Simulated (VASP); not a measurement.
# BP(110): electron bands

BP(110) as a slab 13 Å thick, a = 3.205 Å and b = 4.533 Å in the plane. The plot shows bands computed with r²SCAN in VASP (a plane-wave cutoff of 360 eV and 8 × 5 × 1 k-points). Dots are the computed points. Zero is the top of the valence band.

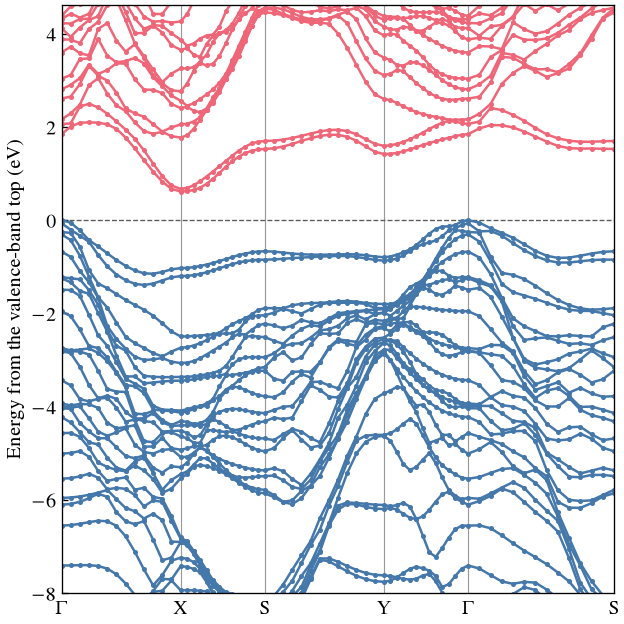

On the lines shown, the highest filled state is at Γ, the lowest empty one at X. The gap between them is 0.61 eV and indirect; the smallest vertical gap is 1.64 eV, at X. A slab this thin needn't have the gap of the bulk.

| point | highest filled (eV) | lowest empty (eV) | difference (eV) |
| --- | --- | --- | --- |
| Γ | 0.00 | 1.84 | 1.84 |
| X | −1.03 | 0.61 | 1.64 |
| S | −0.67 | 1.53 | 2.19 |
| Y | −0.80 | 1.42 | 2.21 |

Cost of the run (VASP, SCF and bands, r2SCAN, BP, 18 atoms, k-mesh 8×5×1, cutoff 360 eV): 5.4 min of wall time on 4 MPI ranks of AMD EPYC 9R45 (Zen 5), shared host.
